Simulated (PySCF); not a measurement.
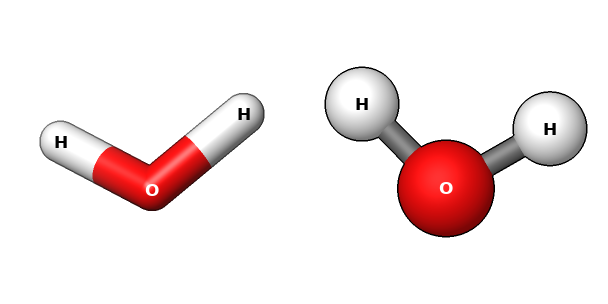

The same structure drawn twice, from different directions.

Computed geometry: PBE0-D4/def2-TZVP optimisation. No frequency run is at hand to confirm it as a minimum.

Describe the molecule.

Formula H2O. The point group is C2v. Coordination: 1 O bent.

Run time: the PBE0-D4/def2-TZVP relaxation behind this (3 atoms in its input) took 4 s (wall time) on 4 threads of Arm Neoverse N1. The host was shared with other jobs, which can slow a run.
